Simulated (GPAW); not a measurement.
## Work function of honeycomb GeSe monolayer at several levels

Aim: the work function of both faces of honeycomb GeSe monolayer, and its spread over functionals and bases. Where a layer proves gapped, the work function hangs on where the smearing puts the Fermi level, and the band edges take its place.

Method: GPAW, PAW setups; layer in a repeated cell with vacuum, relaxation of atoms and in-plane cell, in the first sound run; inputs show where later runs differ, in GPAW 26.7.0.

### Step 1. Set-up

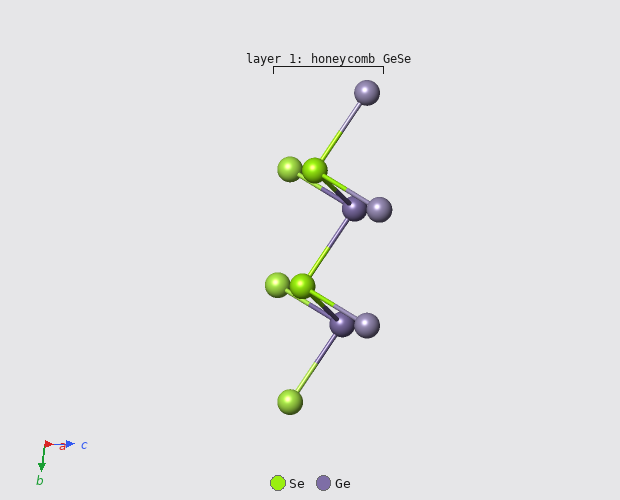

The starting structure, seen from the side, with the c axis across the page (selenium green, germanium purple). 1×2×1 cells are drawn. Some periodic images of atoms are drawn too.

The cell holds 2 atoms: 1 Se and 1 Ge. Cell: a = 3.670 Å, b = 3.670 Å, c = 19.450 Å, α = 90.0°, β = 90.0°, γ = 120.0°. Vacuum lies along c.

### Step 2. Relaxing the atoms

The atoms are relaxed first, since the surface dipole, and with it the work function, follows the positions of the outer layers.

The input, run.py:

```python
import json
import numpy as np
from ase import Atoms
from ase.filters import FrechetCellFilter
from ase.optimize import BFGS
from gpaw import GPAW, PW

slab = Atoms(
    ['Se', 'Ge'],
    positions=[
        [1.83500, 1.05944, 9.00000],
        [-0.00000, 2.11888, 10.45000]],
    cell=[[3.67, 0.0, 0.0], [-1.835, 3.17831, 0.0], [0.0, 0.0, 19.45]],
    pbc=[True, True, True])

slab.calc = GPAW(mode=PW(600), xc='PBE', kpts={'size': (9, 9, 1), 'gamma': True},
                 occupations={'name': 'fermi-dirac', 'width': 0.05}, nbands='200%',
                 convergence={'density': 1e-05}, maxiter=200,
                 symmetry={'tolerance': 1e-3}, txt='slab.txt')
result = {}
# The in-plane cell is free; stress needs a cell that repeats along all three vectors
path = []
opt = BFGS(FrechetCellFilter(slab, mask=[1, 1, 0, 0, 0, 1]), maxstep=0.2)
opt.attach(lambda: path.append((slab.get_potential_energy(), slab.positions.tolist(), slab.get_forces().tolist())))
result['relaxed'] = bool(opt.run(fmax=0.02, steps=45))
result['path'] = path
result['cell'] = slab.cell.tolist()
print('in-plane lattice', slab.cell.cellpar().round(4)[[0, 1, 5]])
energy = slab.get_potential_energy()
fermi = slab.calc.get_fermi_level()
v = slab.calc.get_electrostatic_potential().mean((0, 1)) - fermi
n = slab.calc.get_pseudo_density().mean((0, 1))
L = slab.cell[2, 2]
z = np.arange(len(v)) * L / len(v)
low, high = slab.positions[:, 2].min(), slab.positions[:, 2].max()
below, above = np.interp([low - 6.8, high + 6.8], z, v)
slopes = [np.interp(x, z, np.gradient(v, z)) for x in (low - 6.8, high + 6.8)]
eps = np.array([[slab.calc.get_eigenvalues(k, s) for k in range(len(slab.calc.get_ibz_k_points()))]
                for s in range(slab.calc.get_number_of_spins())]) - fermi
top, bottom = eps[eps < 0].max(), eps[eps > 0].min()
dipole = slab.get_dipole_moment()[2]
print(f'energy {energy:.4f} eV, Fermi level {fermi:.4f} eV, dipole {dipole:.5f} e A')
print(f'potential 6.8 A off the faces, from the Fermi level: lower {below:.4f} eV, upper {above:.4f} eV')
print(f'slope of the potential there: lower {slopes[0]:.5f}, upper {slopes[1]:.5f} eV/A')
print(f'nearest levels on the mesh: {top:.4f} and {bottom:.4f} eV')
print('magnetic moment', round(slab.get_magnetic_moment(), 3))
result.update(energy=energy, fermi=fermi, dipole=dipole, below=below, above=above, slopes=slopes, edges=[top, bottom],
              z=z.tolist(), v=v.tolist(), n=n.tolist(), positions=slab.positions.tolist(),
              forces=slab.get_forces(apply_constraint=False).tolist(), moments=slab.get_magnetic_moments().tolist())
json.dump(result, open('result.json', 'w'))
```

Started as:

```
> OMP_NUM_THREADS=1 OPENBLAS_NUM_THREADS=1 python run.py
```

The program printed:

```text
Step          Energy          fmax
BFGS:    0       -8.383056        0.039832
BFGS:    1       -8.383111        0.025335
BFGS:    2       -8.383153        0.005439
in-plane lattice [  3.6675   3.6675 120.    ]
energy -8.3832 eV, Fermi level -2.4862 eV, dipole 0.03909 e A
potential 6.8 A off the faces, from the Fermi level: lower 4.7731 eV, upper 4.6380 eV
slope of the potential there: lower 0.03057, upper 0.03079 eV/A
nearest levels on the mesh: -1.1324 and 1.1672 eV
magnetic moment 0.0
```

Elapsed: 35 s, on 1 thread of Intel Xeon at 2.60GHz (Ice Lake), shared host; peak memory 0.27 GiB.

This step gave:

```
dipole along the normal                    : 0.03909 e·Å
levels nearest the Fermi level on the mesh : -1.132, 1.167 eV from the Fermi level
```

Electrostatic potential energy of an electron (without an applied field's), less the Fermi level, planar mean against z:

| z (Å) | electrostatic potential energy of an electron (without an applied field's), less the Fermi level, planar mean (eV) |
| --- | --- |
| 0 | 4.71 |
| 1 | 4.74 |
| 2 | 4.77 |
| 3 | 4.80 |
| 4 | 4.83 |
| 5 | 4.86 |
| 6 | 4.88 |
| 7 | 4.79 |
| 8 | 2.64 |
| 9 | -16.3 |
| 10 | -7.44 |
| 11 | -3.51 |
| 12 | 3.84 |
| 13 | 4.46 |
| 14 | 4.53 |
| 15 | 4.57 |
| 16 | 4.60 |
| 17 | 4.63 |
| 18 | 4.66 |
| 19 | 4.69 |

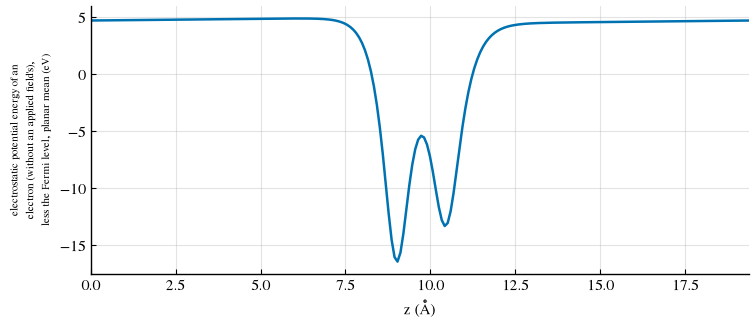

Electrostatic potential energy of an electron (without an applied field's), less the Fermi level, planar mean against z.

The pseudo valence density, planar mean oscillates, so the rows of the table below give means over windows of 1 Å about each position, cut where the curve ends. Its maxima inside the range that stand out by 2 % of the span (Å: e/Å³): 8.7: 0.310, 9.6: 0.387, 10.9: 0.222. Its minima: 9.0: 0.189, 10.4: 0.0206.

The pseudo valence density, planar mean by z; means over each step:

| z (Å) | pseudo valence density, planar mean (e/Å³) |
| --- | --- |
| 5 | 2.8e-5 |
| 6 | 4.6e-4 |
| 7 | 0.00847 |
| 8 | 0.129 |
| 9 | 0.287 |
| 10 | 0.257 |
| 11 | 0.144 |
| 12 | 0.0309 |
| 13 | 0.00234 |
| 14 | 1.8e-4 |
| 15 | 1.3e-5 |

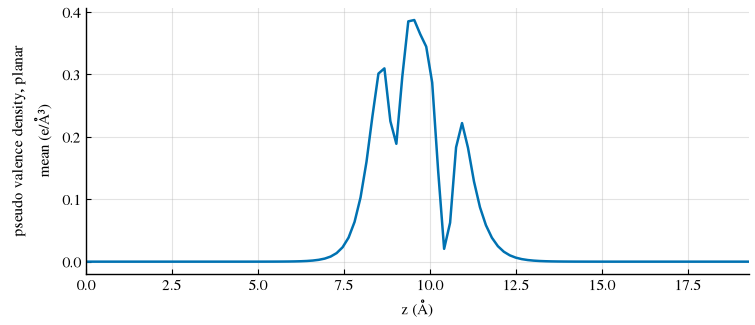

Pseudo valence density, planar mean, plotted against z.

The atoms hardly moved: the energy changed by under 0.1 meV. The largest force left on a free atom is 0.0041 eV/Å.

### Step 3. The slab's potential

The work function is the vacuum plateau of the electrostatic potential less the Fermi level; a dipole layer lets the two faces have plateaus of their own.

This step: GPAW, PAW setups; slab in vacuum (GPAW 26.7.0).

Edit run.py of step 2 so:

```diff
@@ -3,4 +3,2 @@
 from ase import Atoms
-from ase.filters import FrechetCellFilter
-from ase.optimize import BFGS
 from gpaw import GPAW, PW
@@ -10,20 +8,13 @@
     positions=[
-        [1.83500, 1.05944, 9.00000],
-        [-0.00000, 2.11888, 10.45000]],
-    cell=[[3.67, 0.0, 0.0], [-1.835, 3.17831, 0.0], [0.0, 0.0, 19.45]],
-    pbc=[True, True, True])
+        [1.83375, 1.05872, 9.00000],
+        [-0.00000, 2.11743, 10.44662]],
+    cell=[[3.6675, 0.0, 0.0], [-1.83375, 3.17614, 0.0], [0.0, 0.0, 19.4466]],
+    pbc=[True, True, False])
 
-slab.calc = GPAW(mode=PW(600), xc='PBE', kpts={'size': (9, 9, 1), 'gamma': True},
+slab.calc = GPAW(mode=PW(400), xc='PBE', kpts={'size': (9, 9, 1), 'gamma': True},
                  occupations={'name': 'fermi-dirac', 'width': 0.05}, nbands='200%',
                  convergence={'density': 1e-05}, maxiter=200,
+                 poissonsolver={'dipolelayer': 'xy'},
                  symmetry={'tolerance': 1e-3}, txt='slab.txt')
 result = {}
-# The in-plane cell is free; stress needs a cell that repeats along all three vectors
-path = []
-opt = BFGS(FrechetCellFilter(slab, mask=[1, 1, 0, 0, 0, 1]), maxstep=0.2)
-opt.attach(lambda: path.append((slab.get_potential_energy(), slab.positions.tolist(), slab.get_forces().tolist())))
-result['relaxed'] = bool(opt.run(fmax=0.02, steps=45))
-result['path'] = path
-result['cell'] = slab.cell.tolist()
-print('in-plane lattice', slab.cell.cellpar().round(4)[[0, 1, 5]])
 energy = slab.get_potential_energy()
```

The program printed:

```text
energy -8.3707 eV, Fermi level -2.5345 eV, dipole 0.03126 e A
potential 6.8 A off the faces, from the Fermi level: lower 4.9927 eV, upper 4.5174 eV
slope of the potential there: lower -0.00011, upper 0.00010 eV/A
nearest levels on the mesh: -1.0877 and 1.2123 eV
magnetic moment 0.0
```

Elapsed: 9.9 s, on 1 thread; peak memory 0.18 GiB.

Numbers from this step:

| Property | Result |
| --- | --- |
| dipole along the normal | 0.03126 e·Å |
| levels nearest the Fermi level on the mesh | -1.088, 1.212 eV from the Fermi level |
| upper work function | 4.517 eV |
| lower work function | 4.993 eV |
| upper ionisation energy | 5.605 eV |

Electrostatic potential energy of an electron (without an applied field's), less the Fermi level, planar mean against z:

| z (Å) | electrostatic potential energy of an electron (without an applied field's), less the Fermi level, planar mean (eV) |
| --- | --- |
| 0 | 4.76 |
| 1 | 4.99 |
| 2 | 4.99 |
| 3 | 4.99 |
| 4 | 4.99 |
| 5 | 4.99 |
| 6 | 4.98 |
| 7 | 4.87 |
| 8 | 2.68 |
| 9 | -16.2 |
| 10 | -7.46 |
| 11 | -3.43 |
| 12 | 3.88 |
| 13 | 4.47 |
| 14 | 4.51 |
| 15 | 4.52 |
| 16 | 4.52 |
| 17 | 4.52 |
| 18 | 4.52 |
| 19 | 4.52 |

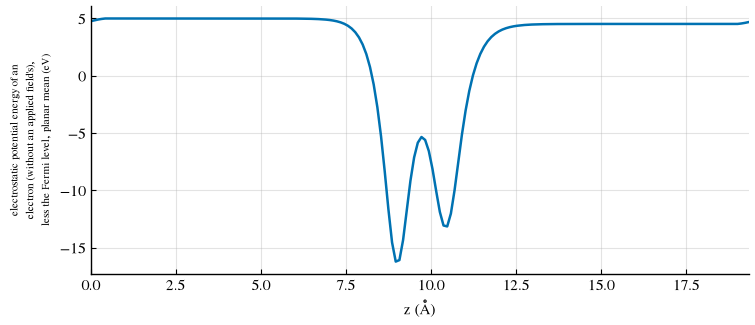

Electrostatic potential energy of an electron (without an applied field's), less the Fermi level, planar mean against z.

The pseudo valence density, planar mean oscillates, so the rows of the table below give means over windows of 1 Å about each position, cut where the curve ends. Its maxima inside the range that stand out by 2 % of the span (Å: e/Å³): 8.6: 0.317, 9.5: 0.391, 11.0: 0.209. Its minima: 9.1: 0.208, 10.4: 0.0410.

Pseudo valence density, planar mean against z; means over each step:

| z (Å) | pseudo valence density, planar mean (e/Å³) |
| --- | --- |
| 5 | 2.8e-5 |
| 6 | 4.6e-4 |
| 7 | 0.00873 |
| 8 | 0.130 |
| 9 | 0.286 |
| 10 | 0.256 |
| 11 | 0.144 |
| 12 | 0.0313 |
| 13 | 0.00242 |
| 14 | 1.8e-4 |
| 15 | 1.3e-5 |

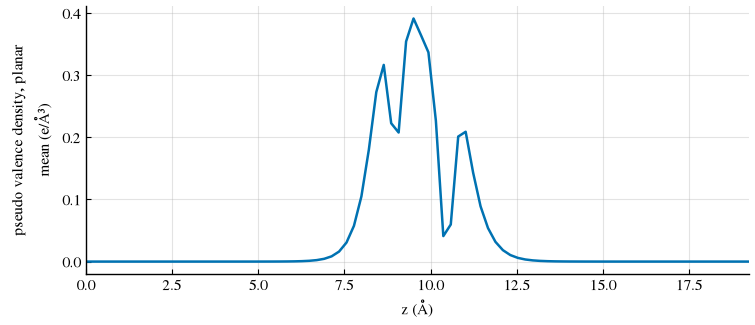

Pseudo valence density, planar mean against z.

The layer is gapped, so the Fermi level lies somewhere inside the gap, set by smearing and numerics, and these work functions are no property of the material; the band edges below the vacuum level are. The potential is flat to 1.1e-4 eV/Å where it is read, so the vacuum is wide enough.

### Step 4. Self-consistent run: xc = "RPBE"

The same geometry under RPBE, to see how far the functional moves the levels against the vacuum.

Edit run.py of step 3 so:

```diff
@@ -13,3 +13,3 @@
 
-slab.calc = GPAW(mode=PW(400), xc='PBE', kpts={'size': (9, 9, 1), 'gamma': True},
+slab.calc = GPAW(mode=PW(400), xc='RPBE', kpts={'size': (9, 9, 1), 'gamma': True},
                  occupations={'name': 'fermi-dirac', 'width': 0.05}, nbands='200%',
```

The program printed:

```text
energy -7.8355 eV, Fermi level -2.3850 eV, dipole 0.03086 e A
potential 6.8 A off the faces, from the Fermi level: lower 4.8437 eV, upper 4.3745 eV
slope of the potential there: lower -0.00011, upper 0.00010 eV/A
nearest levels on the mesh: -1.1446 and 1.2165 eV
magnetic moment 0.0
```

Run time: 10 s. Hardware: 1 thread; peak memory 0.18 GiB.

Numbers from this step:

* dipole along the normal: 0.03086 e·Å
* levels nearest the Fermi level on the mesh: -1.145, 1.216 eV from the Fermi level
* upper work function: 4.375 eV
* lower work function: 4.844 eV
* upper ionisation energy: 5.519 eV

Table of electrostatic potential energy of an electron (without an applied field's), less the Fermi level, planar mean by z:

| z (Å) | electrostatic potential energy of an electron (without an applied field's), less the Fermi level, planar mean (eV) |
| --- | --- |
| 0 | 4.61 |
| 2 | 4.84 |
| 4 | 4.84 |
| 6 | 4.83 |
| 8 | 2.53 |
| 10 | -7.63 |
| 12 | 3.72 |
| 14 | 4.37 |
| 16 | 4.37 |
| 18 | 4.37 |

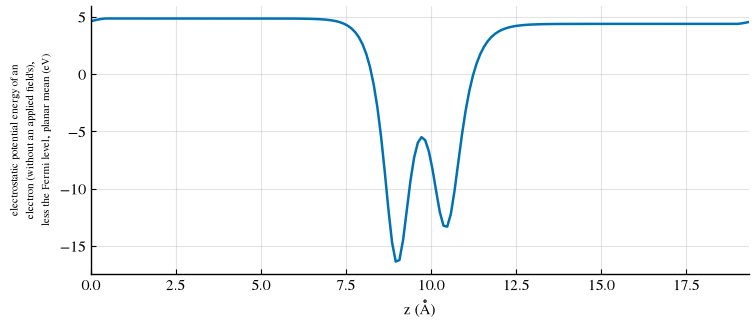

Electrostatic potential energy of an electron (without an applied field's), less the Fermi level, planar mean, plotted against z.

The pseudo valence density, planar mean oscillates, so the rows of the table below give means over windows of 1 Å about each position, cut where the curve ends. Its maxima inside the range that stand out by 2 % of the span (Å: e/Å³): 8.6: 0.316, 9.5: 0.391, 11.0: 0.209. Its minima: 9.1: 0.208, 10.4: 0.0414.

Pseudo valence density, planar mean against z; means over each step:

| z (Å) | pseudo valence density, planar mean (e/Å³) |
| --- | --- |
| 5 | 3.0e-5 |
| 6 | 4.8e-4 |
| 7 | 0.00867 |
| 8 | 0.130 |
| 9 | 0.286 |
| 10 | 0.256 |
| 11 | 0.143 |
| 12 | 0.0314 |
| 13 | 0.00244 |
| 14 | 2.0e-4 |
| 15 | 1.5e-5 |

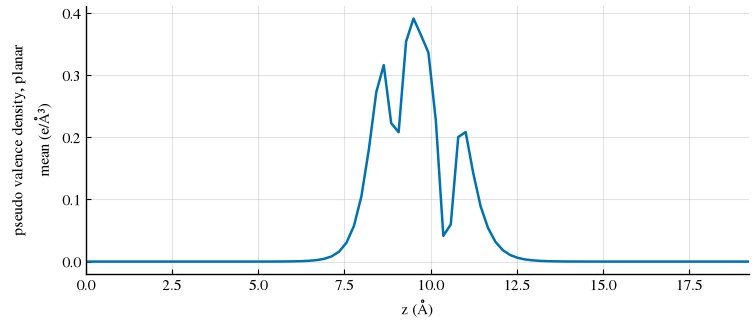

Pseudo valence density, planar mean against z.

Force by atom:

| atom | x (eV/Å) | y (eV/Å) | z (eV/Å) | size |
| --- | --- | --- | --- | --- |
| Se1 | 0.000 | 0.000 | -0.129 | 0.129 |
| Ge2 | 0.000 | 0.000 | 0.129 | 0.129 |

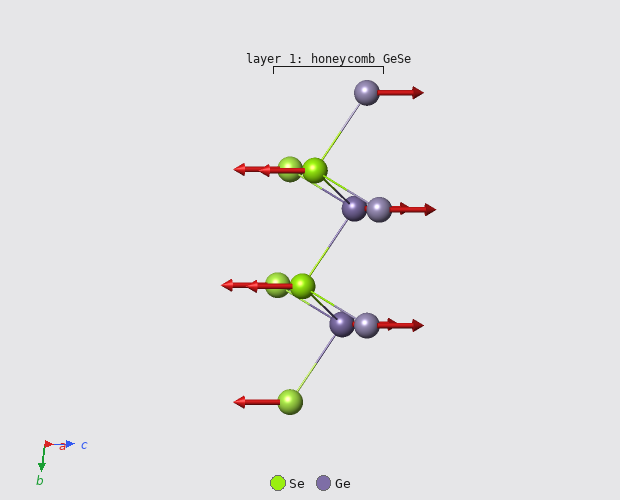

Force as arrows, the longest 0.129 eV/Å. 1×2×1 cells are drawn. Some periodic images of atoms are drawn too.

The highest filled level lies 1.14 eV under the Fermi level, so the ionisation energy from the upper face is 4.375 + 1.14 = 5.519 eV, against 5.605 eV in the base run.

### Step 5. Self-consistent run: xc = "vdW-DF2"

The same geometry under vdW-DF2, to see how far the functional moves the levels against the vacuum (the van der Waals functionals take revPBE setups).

Edit run.py of step 4 so:

```diff
@@ -13,3 +13,3 @@
 
-slab.calc = GPAW(mode=PW(400), xc='RPBE', kpts={'size': (9, 9, 1), 'gamma': True},
+slab.calc = GPAW(mode=PW(400), xc='vdW-DF2', kpts={'size': (9, 9, 1), 'gamma': True},
                  occupations={'name': 'fermi-dirac', 'width': 0.05}, nbands='200%',
```

The program printed:

```text
energy -136.7187 eV, Fermi level -3.2170 eV, dipole 0.03740 e A
potential 6.8 A off the faces, from the Fermi level: lower 5.7920 eV, upper 5.2212 eV
slope of the potential there: lower -0.00023, upper 0.00037 eV/A
nearest levels on the mesh: -0.6739 and 0.5531 eV
magnetic moment 0.0
```

The job ended after 23 s (1 thread; peak memory 0.33 GiB).

This step gave:

| Item | Value |
| --- | --- |
| dipole along the normal | 0.03740 e·Å |
| levels nearest the Fermi level on the mesh | -0.6739, 0.5531 eV from the Fermi level |
| upper work function | 5.221 eV |
| lower work function | 5.792 eV |
| upper ionisation energy | 5.895 eV |

Electrostatic potential energy of an electron (without an applied field's), less the Fermi level, planar mean against z:

| z (Å) | electrostatic potential energy of an electron (without an applied field's), less the Fermi level, planar mean (eV) |
| --- | --- |
| 0 | 5.51 |
| 1 | 5.79 |
| 2 | 5.79 |
| 3 | 5.79 |
| 4 | 5.79 |
| 5 | 5.79 |
| 6 | 5.78 |
| 7 | 5.63 |
| 8 | 3.28 |
| 9 | -15.7 |
| 10 | -7.07 |
| 11 | -2.99 |
| 12 | 4.47 |
| 13 | 5.15 |
| 14 | 5.21 |
| 15 | 5.22 |
| 16 | 5.22 |
| 17 | 5.22 |
| 18 | 5.22 |
| 19 | 5.22 |

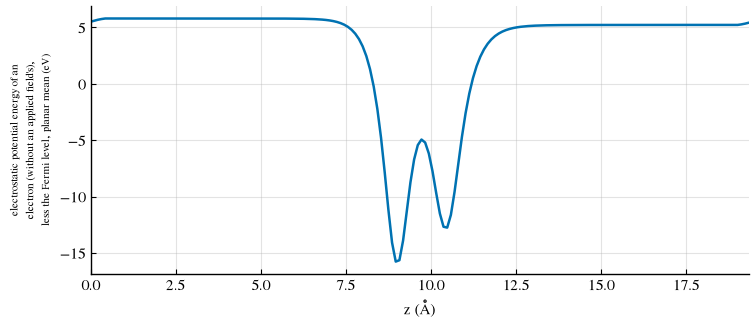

Electrostatic potential energy of an electron (without an applied field's), less the Fermi level, planar mean against z.

The highest filled level lies 0.674 eV under the Fermi level, so the ionisation energy from the upper face is 5.221 + 0.674 = 5.895 eV, against 5.605 eV in the base run. The gap on the mesh falls from 2.30 to 1.23 eV, more than a change of this kind should bring; an empty state of the vacuum under the conduction band is the likely cause.

### Step 6. Self-consistent run: xc = "LDA"

The same geometry under LDA, to see how far the functional moves the levels against the vacuum.

Edit run.py of step 5 so:

```diff
@@ -13,3 +13,3 @@
 
-slab.calc = GPAW(mode=PW(400), xc='vdW-DF2', kpts={'size': (9, 9, 1), 'gamma': True},
+slab.calc = GPAW(mode=PW(400), xc='LDA', kpts={'size': (9, 9, 1), 'gamma': True},
                  occupations={'name': 'fermi-dirac', 'width': 0.05}, nbands='200%',
```

The program printed:

```text
energy -9.4035 eV, Fermi level -2.7608 eV, dipole 0.03321 e A
potential 6.8 A off the faces, from the Fermi level: lower 5.2220 eV, upper 4.7166 eV
slope of the potential there: lower -0.00011, upper 0.00011 eV/A
nearest levels on the mesh: -1.1023 and 1.1029 eV
magnetic moment 0.0
```

It took 10 s on 1 thread; peak memory 0.17 GiB.

Numbers from this step:

```
dipole along the normal                    : 0.03321 e·Å
levels nearest the Fermi level on the mesh : -1.102, 1.103 eV from the Fermi level
upper work function                        : 4.717 eV
lower work function                        : 5.222 eV
upper ionisation energy                    : 5.819 eV
```

The highest filled level lies 1.10 eV under the Fermi level, so the ionisation energy from the upper face is 4.717 + 1.10 = 5.819 eV, against 5.605 eV in the base run.

### Step 7. Self-consistent run: xc = "revPBE"

The same geometry under revPBE, to see how far the functional moves the levels against the vacuum.

Edit run.py of step 6 so:

```diff
@@ -13,3 +13,3 @@
 
-slab.calc = GPAW(mode=PW(400), xc='LDA', kpts={'size': (9, 9, 1), 'gamma': True},
+slab.calc = GPAW(mode=PW(400), xc='revPBE', kpts={'size': (9, 9, 1), 'gamma': True},
                  occupations={'name': 'fermi-dirac', 'width': 0.05}, nbands='200%',
```

The program printed:

```text
energy -7.8982 eV, Fermi level -2.3938 eV, dipole 0.03073 e A
potential 6.8 A off the faces, from the Fermi level: lower 4.8446 eV, upper 4.3775 eV
slope of the potential there: lower -0.00011, upper 0.00010 eV/A
nearest levels on the mesh: -1.1386 and 1.2101 eV
magnetic moment 0.0
```

It took 9.9 s on 1 thread; peak memory 0.18 GiB.

This step gave:

- dipole along the normal: 0.03073 e·Å
- levels nearest the Fermi level on the mesh: -1.139, 1.210 eV from the Fermi level
- upper work function: 4.378 eV
- lower work function: 4.845 eV
- upper ionisation energy: 5.516 eV

The highest filled level lies 1.14 eV under the Fermi level, so the ionisation energy from the upper face is 4.378 + 1.14 = 5.516 eV, against 5.605 eV in the base run.

[end of part 1 of 2]

[Logs are printed without paths, hosts, clocks, repeated set-up lines and the standing remarks that a program may print on its own settings, such as how far it seeks lower states.]

[Hosts, paths, dates, database ids (printed as entryN), source tags and the programs' standing remarks are cut or masked in the printed files.]
